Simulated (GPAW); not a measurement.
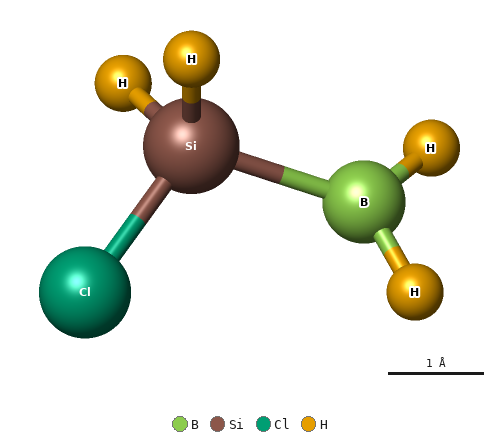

The input geometry (ball-and-stick view, seen at a tilt). Bond lengths as drawn: B–H 1.19 to 1.21 Å, B–Si 1.96 Å, Cl–Si 2.00 Å and H–Si 1.42 to 1.44 Å.

Geometry relaxation, with input and output: BSiH₄Cl (part 1 of 5)

System: BSiH₄Cl, SMILES B[SiH2]Cl.
Method: BLYP/dzp, RKS, dispersion D3(0), scalar-relativistic datasets (GPAW 26.7.0).

The atoms were displaced at random from an optimised geometry.

## Input file (mol_relax.py)
```python
import numpy as np
from ase import Atoms
from ase.calculators.mixing import SumCalculator
from ase.io import write
from ase.optimize import LBFGS
from ase.units import Bohr
from dftd3.ase import DFTD3
from gpaw import GPAW, setup_paths
from gpaw.atom.configurations import parameters
from gpaw.atom.generator import Generator

# Set up the molecule
positions_bohr = np.array(
              [[ -1.832552,   0.018366,  -1.344011],
               [  1.160859,  -0.219514,   0.826228],
               [  3.335287,   2.844597,   0.440699],
               [ -2.955560,  -1.764770,  -2.118899],
               [ -2.804705,   2.009183,  -1.933126],
               [  0.470959,  -0.255009,   3.466618],
               [  2.740093,  -2.362694,   0.442561]])
atoms = Atoms(['B', 'Si', 'Cl', 'H', 'H', 'H', 'H'], positions=positions_bohr * Bohr)
atoms.center(vacuum=5.0)

# No datasets are shipped for this functional: make them
for symbol in ['B', 'Cl', 'H', 'Si']:
    Generator(symbol, xcname='BLYP', scalarrel=True, nofiles=True, txt=None).run(**parameters[symbol])
setup_paths.insert(0, '.')

# GPAW settings
gpaw_calc = GPAW(mode='lcao',
                 basis='dzp',
                 h=0.22,
                 xc='BLYP',
                 maxiter=120,
                 poissonsolver={'name': 'MomentCorrectionPoissonSolver', 'poissonsolver': 'fast', 'moment_corrections': 9},
                 symmetry='off',
                 txt='-')
atoms.calc = SumCalculator([DFTD3(method='BLYP', damping='d3zero'), gpaw_calc])

opt = LBFGS(atoms, trajectory='mol.traj')
converged = opt.run(fmax=0.05, steps=100)
print('Converged:', converged)
print(f'Final energy: {atoms.get_potential_energy():.5f} eV')
print(f'r(H5-Si1)               {atoms.get_distance(5, 1):.4f} Ang')
print(f'r(H4-B0) = {atoms.get_distance(4, 0):.4f} Ang')
write('relaxed.xyz', atoms)
```

Hardware: 1 thread of Intel Xeon @ 2.70GHz, 189 GiB of memory available, shared host.

Run as:
```bash
python3 -u mol_relax.py | tee mol_relax.out
```

## Output
```
__  _  _
 | _ |_)|_||  |
 |__||  | ||/\| - 26.7.0

units:  Angstrom and eV
cores:  1
OpenMP: False

Versions:
  Python: 3.12.14
  ASE:    3.29.0
  Numpy:  2.5.5
  Scipy:  1.18.1
  Libxc:  7.0.0

Input parameters:
  mode=LCAO(),
  basis={'default': 'dzp'},
  h=0.22,
  maxiter=120,
  poissonsolver=PoissonSolver(name='MomentCorrectionPoissonSolver', poissonsolver='fast', moment_corrections=9),
  symmetry=Symmetry(point_group=False, time_reversal=False),
  xc=XC(name='BLYP')
         .--------------------------------.
        /|                                |
       / |                                |
      /  |                                |
     /   |                                |
    /    |                                |
   /     |                                |
  /      |                                |
 *       |                                |
 |       |                                |
 |       |            H                   |
 |       |                Cl              |
 |       |             Si                 |
 |       |        HB    H                 |
 |       |       H                        |
 |       |                                |
 |       .--------------------------------.
 |      /                                /
 |     /                                /
 |    /                                /
 |   /                                /
 |  /                                /
 | /                                /
 |/                                /
 *--------------------------------*

Atoms  # Å, Bohr magnetons
|   | symbol |        x |        y |        z |    initial magnetic moments |
|---|--------|----------|----------|----------|-----------------------------|
| 0 |      B | 5.594270 | 6.260003 | 5.410053 | ( 0.0000,  0.0000,  0.0000) |
| 1 |     Si | 7.178315 | 6.134122 | 6.558494 | ( 0.0000,  0.0000,  0.0000) |
| 2 |     Cl | 8.328973 | 7.755580 | 6.354481 | ( 0.0000,  0.0000,  0.0000) |
| 3 |      H | 5.000000 | 5.316408 | 5.000000 | ( 0.0000,  0.0000,  0.0000) |
| 4 |      H | 5.079829 | 7.313498 | 5.098307 | ( 0.0000,  0.0000,  0.0000) |
| 5 |      H | 6.813236 | 6.115339 | 7.955728 | ( 0.0000,  0.0000,  0.0000) |
| 6 |      H | 8.014010 | 5.000000 | 6.355466 | ( 0.0000,  0.0000,  0.0000) |

Unit cell  # Å
| periodic |         x |         y |         z |   lengths |    angles |
|----------|-----------|-----------|-----------|-----------|-----------|
|       no | 13.328973 |  0.000000 |  0.000000 | 13.328973 | 90.000000 |
|       no |  0.000000 | 12.755580 |  0.000000 | 12.755580 | 90.000000 |
|       no |  0.000000 |  0.000000 | 12.955728 | 12.955728 | 90.000000 |

Number of symmetries: 1
Symmetry operations  # r_c * U_cc + t_c -> r_c
|   | kind |            matrix            |
|---|------|------------------------------|
| 0 |  E   |  1, 0, 0,  0, 1, 0,  0, 0, 1 |

BZ-sampling:
  Number of BZ points: 1
  Number of IBZ points: 1

  Monkhorst-Pack size: [1, 1, 1]
  Monkhorst-Pack shift: [0, 0, 0]

K-points  # in reciprocal-cell coordinates
|   |                                coordinates |     weight |
|---|--------------------------------------------|------------|
| 0 | (  0.00000000,   0.00000000,   0.00000000) | 1.00000000 |

basis functions: 59
Spin-components: 1 (collinear spins)
Bands:           15
Projectors:      27
Spin-degeneracy: 2
Datatype:        <class 'float'>

  Storage: CPU
  Wave functions: 7_080 bytes (7_080 per core)

Parallelization:
  kpt:    1
  domain: 1
  band:   1

Density:
  Valence electrons: 18.0
  Components: 1
  Grid points: [60 56 60]
  Charge: 0.0  # |e|

Potential:
  Grid points: [60 56 60]

species:
  B:
    name:    Boron
    Z:       5.0
    valence: 3
    core:    2
    charge:  0.0  # [|e|]
    file:    B.BLYP
    compensation charges:
      type: gauss
      rc: 0.20  # [Å]
      lmax: 2
    cutoffs:
      filter: 1.14  # [Å]
      core: 1.38  # [Å]
    projectors
    | kind |    occ | energy [eV] | rcut [Å] |
    |------|--------|-------------|----------|
    |   2s |  2.000 |      -9.302 |    0.635 |
    |   2p |  1.000 |      -3.537 |    0.635 |
    |    s |        |      17.909 |    0.635 |
    |    p |        |      23.675 |    0.635 |
    |    d |        |       0.000 |    0.635 |

    LCAO basis set for B:
      Name: dzp
      File: B.dzp.basis.gz
      Number of radial functions: 5
      Number of spherical harmonics: 13
        l=0, rc=6.6719 Bohr: 2s-sz confined orbital
        l=1, rc=8.2188 Bohr: 2p-sz confined orbital
        l=0, rc=3.7500 Bohr: 2s-dz split-valence wave
        l=1, rc=4.6094 Bohr: 2p-dz split-valence wave
        l=2, rc=8.2188 Bohr: d-type Gaussian polarization
      Number of RI-basis functions 0

  Si:
    name:    Silicon
    Z:       14.0
    valence: 4
    core:    10
    charge:  0.0  # [|e|]
    file:    Si.BLYP
    compensation charges:
      type: gauss
      rc: 0.33  # [Å]
      lmax: 2
    cutoffs:
      filter: 1.86  # [Å]
      core: 2.06  # [Å]
    projectors
    | kind |    occ | energy [eV] | rcut [Å] |
    |------|--------|-------------|----------|
    |   3s |  2.000 |     -10.683 |    1.058 |
    |   3p |  2.000 |      -3.928 |    1.058 |
    |    s |        |      16.528 |    1.058 |
    |    p |        |      23.284 |    1.058 |
    |    d |        |       0.000 |    1.058 |

    LCAO basis set for Si:
      Name: dzp
      File: Si.dzp.basis.gz
      Number of radial functions: 5
      Number of spherical harmonics: 13
        l=0, rc=6.8594 Bohr: 3s-sz confined orbital
        l=1, rc=9.0625 Bohr: 3p-sz confined orbital
        l=0, rc=3.8906 Bohr: 3s-dz split-valence wave
        l=1, rc=5.2344 Bohr: 3p-dz split-valence wave
        l=2, rc=9.0625 Bohr: d-type Gaussian polarization
      Number of RI-basis functions 0

  Cl:
    name:    Chlorine
    Z:       17.0
    valence: 7
    core:    10
    charge:  0.0  # [|e|]
    file:    Cl.BLYP
    compensation charges:
      type: gauss
      rc: 0.25  # [Å]
      lmax: 2
    cutoffs:
      filter: 1.40  # [Å]
      core: 1.49  # [Å]
    projectors
    | kind |    occ | energy [eV] | rcut [Å] |
    |------|--------|-------------|----------|
    |   3s |  2.000 |     -20.540 |    0.794 |
    |   3p |  5.000 |      -8.459 |    0.794 |
    |    s |        |       6.672 |    0.794 |
    |    p |        |      18.752 |    0.794 |
    |    d |        |       0.000 |    0.794 |

    LCAO basis set for Cl:
      Name: dzp
      File: Cl.dzp.basis.gz
      Number of radial functions: 5
      Number of spherical harmonics: 13
        l=0, rc=5.1719 Bohr: 3s-sz confined orbital
        l=1, rc=6.2656 Bohr: 3p-sz confined orbital
        l=0, rc=2.8281 Bohr: 3s-dz split-valence wave
        l=1, rc=3.5156 Bohr: 3p-dz split-valence wave
        l=2, rc=6.2656 Bohr: d-type Gaussian polarization
      Number of RI-basis functions 0

  H:
    name:    Hydrogen
    Z:       1.0
    valence: 1
    core:    0
    charge:  0.0  # [|e|]
    file:    H.BLYP
    compensation charges:
      type: gauss
      rc: 0.15  # [Å]
      lmax: 2
    cutoffs:
      filter: 0.85  # [Å]
      core: 0.53  # [Å]
    projectors
    | kind |    occ | energy [eV] | rcut [Å] |
    |------|--------|-------------|----------|
    |   1s |  1.000 |      -6.535 |    0.476 |
    |    s |        |      20.676 |    0.476 |
    |    p |        |       0.000 |    0.476 |

    LCAO basis set for H:
      Name: dzp
      File: H.dzp.basis.gz
      Number of radial functions: 3
      Number of spherical harmonics: 5
        l=0, rc=6.4219 Bohr: 1s-sz confined orbital
        l=0, rc=3.6094 Bohr: 1s-dz split-valence wave
        l=1, rc=6.4219 Bohr: p-type Gaussian polarization
      Number of RI-basis functions 0

Reference energy: -21172.051342  # eV

eigensolver:
  <gpaw.new.lcao.eigensolver.LCAOEigensolver object at 0x7f8075f284d0>
density mixing:
  MSR1-Mixer
  Pratt-step length: 0.05
  Maximum mixing coefficient: 0.75
  Old densities: 10
  SVD Regularization: 0.005
  Good broyden scale: 1.0
  Trust region scale: 1.0
  Backstep threshold: 4.0
  History deletion threshold: 6.0
  Fourier metric: weight=20.0, sigma=0.015

occupation numbers:
  # Zero width

FastPoissonSolver using
    Stencil: 6*3+1=19 point O(h^6) finite-difference Laplacian
    FFT axes: []
    FST axes: [np.int64(1), np.int64(0), np.int64(2)]

    1 moment corrections:
      [center] range(0, 9)
xc functional:
  name: BLYP with 2 nearest neighbor stencil
interpolation: tri-quintic # 5. degree polynomial

         .--------------------------------.
        /|                                |
       / |                                |
      /  |                                |
     /   |                                |
    /    |                                |
   /     |                                |
  /      |                                |
 *       |                                |
 |       |                                |
 |       |            H                   |
 |       |                Cl              |
 |       |             Si                 |
 |       |        HB    H                 |
 |       |       H                        |
 |       |                                |
 |       .--------------------------------.
 |      /                                /
 |     /                                /
 |    /                                /
 |   /                                /
 |  /                                /
 | /                                /
 |/                                /
 *--------------------------------*

Atoms  # Å, Bohr magnetons
|   | symbol |        x |        y |        z |    initial magnetic moments |
|---|--------|----------|----------|----------|-----------------------------|
| 0 |      B | 5.594270 | 6.260003 | 5.410053 | ( 0.0000,  0.0000,  0.0000) |
| 1 |     Si | 7.178315 | 6.134122 | 6.558494 | ( 0.0000,  0.0000,  0.0000) |
| 2 |     Cl | 8.328973 | 7.755580 | 6.354481 | ( 0.0000,  0.0000,  0.0000) |
| 3 |      H | 5.000000 | 5.316408 | 5.000000 | ( 0.0000,  0.0000,  0.0000) |
| 4 |      H | 5.079829 | 7.313498 | 5.098307 | ( 0.0000,  0.0000,  0.0000) |
| 5 |      H | 6.813236 | 6.115339 | 7.955728 | ( 0.0000,  0.0000,  0.0000) |
| 6 |      H | 8.014010 | 5.000000 | 6.355466 | ( 0.0000,  0.0000,  0.0000) |

Unit cell  # Å
| periodic |         x |         y |         z |   lengths |    angles |
|----------|-----------|-----------|-----------|-----------|-----------|
|       no | 13.328973 |  0.000000 |  0.000000 | 13.328973 | 90.000000 |
|       no |  0.000000 | 12.755580 |  0.000000 | 12.755580 | 90.000000 |
|       no |  0.000000 |  0.000000 | 12.955728 | 12.955728 | 90.000000 |

Number of symmetries: 1
Symmetry operations  # r_c * U_cc + t_c -> r_c
|   | kind |            matrix            |
|---|------|------------------------------|
| 0 |  E   |  1, 0, 0,  0, 1, 0,  0, 0, 1 |

BZ-sampling:
  Number of BZ points: 1
  Number of IBZ points: 1

  Monkhorst-Pack size: [1, 1, 1]
  Monkhorst-Pack shift: [0, 0, 0]

K-points  # in reciprocal-cell coordinates
|   |                                coordinates |     weight |
|---|--------------------------------------------|------------|
| 0 | (  0.00000000,   0.00000000,   0.00000000) | 1.00000000 |

basis functions: 59
Spin-components: 1 (collinear spins)
Bands:           15
Projectors:      27
Spin-degeneracy: 2
Datatype:        <class 'float'>

  Storage: CPU
  Wave functions: 7_080 bytes (7_080 per core)

Parallelization:
  kpt:    1
  domain: 1
  band:   1

Density:
  Valence electrons: 18.0
  Components: 1
  Grid points: [60 56 60]
  Charge: 0.0  # |e|

Potential:
  Grid points: [60 56 60]

species:
  B:
    name:    Boron
    Z:       5.0
    valence: 3
    core:    2
    charge:  0.0  # [|e|]
    file:    B.BLYP
    compensation charges:
      type: gauss
      rc: 0.20  # [Å]
      lmax: 2
    cutoffs:
      filter: 1.14  # [Å]
      core: 1.38  # [Å]
    projectors
    | kind |    occ | energy [eV] | rcut [Å] |
    |------|--------|-------------|----------|
    |   2s |  2.000 |      -9.302 |    0.635 |
    |   2p |  1.000 |      -3.537 |    0.635 |
    |    s |        |      17.909 |    0.635 |
    |    p |        |      23.675 |    0.635 |
    |    d |        |       0.000 |    0.635 |

    LCAO basis set for B:
      Name: dzp
      File: B.dzp.basis.gz
      Number of radial functions: 5
      Number of spherical harmonics: 13
        l=0, rc=6.6719 Bohr: 2s-sz confined orbital
        l=1, rc=8.2188 Bohr: 2p-sz confined orbital
        l=0, rc=3.7500 Bohr: 2s-dz split-valence wave
        l=1, rc=4.6094 Bohr: 2p-dz split-valence wave
        l=2, rc=8.2188 Bohr: d-type Gaussian polarization
      Number of RI-basis functions 0

  Si:
    name:    Silicon
    Z:       14.0
    valence: 4
    core:    10
    charge:  0.0  # [|e|]
    file:    Si.BLYP
    compensation charges:
      type: gauss
      rc: 0.33  # [Å]
      lmax: 2
    cutoffs:
      filter: 1.86  # [Å]
      core: 2.06  # [Å]
    projectors
    | kind |    occ | energy [eV] | rcut [Å] |
    |------|--------|-------------|----------|
    |   3s |  2.000 |     -10.683 |    1.058 |
    |   3p |  2.000 |      -3.928 |    1.058 |
    |    s |        |      16.528 |    1.058 |
    |    p |        |      23.284 |    1.058 |
    |    d |        |       0.000 |    1.058 |

    LCAO basis set for Si:
      Name: dzp
      File: Si.dzp.basis.gz
      Number of radial functions: 5
      Number of spherical harmonics: 13
        l=0, rc=6.8594 Bohr: 3s-sz confined orbital
        l=1, rc=9.0625 Bohr: 3p-sz confined orbital
        l=0, rc=3.8906 Bohr: 3s-dz split-valence wave
        l=1, rc=5.2344 Bohr: 3p-dz split-valence wave
        l=2, rc=9.0625 Bohr: d-type Gaussian polarization
      Number of RI-basis functions 0

  Cl:
    name:    Chlorine
    Z:       17.0
    valence: 7
    core:    10
    charge:  0.0  # [|e|]
    file:    Cl.BLYP
    compensation charges:
      type: gauss
      rc: 0.25  # [Å]
      lmax: 2
    cutoffs:
      filter: 1.40  # [Å]
      core: 1.49  # [Å]
    projectors
    | kind |    occ | energy [eV] | rcut [Å] |
    |------|--------|-------------|----------|
    |   3s |  2.000 |     -20.540 |    0.794 |
    |   3p |  5.000 |      -8.459 |    0.794 |
    |    s |        |       6.672 |    0.794 |
    |    p |        |      18.752 |    0.794 |
    |    d |        |       0.000 |    0.794 |

    LCAO basis set for Cl:
      Name: dzp
      File: Cl.dzp.basis.gz
      Number of radial functions: 5
      Number of spherical harmonics: 13
        l=0, rc=5.1719 Bohr: 3s-sz confined orbital
        l=1, rc=6.2656 Bohr: 3p-sz confined orbital
        l=0, rc=2.8281 Bohr: 3s-dz split-valence wave
        l=1, rc=3.5156 Bohr: 3p-dz split-valence wave
        l=2, rc=6.2656 Bohr: d-type Gaussian polarization
      Number of RI-basis functions 0
```

The GPAW run behind this (7 atoms in its input) took 3.6 min on one thread of Intel Xeon at 2.7 GHz. The machine was shared with other jobs.
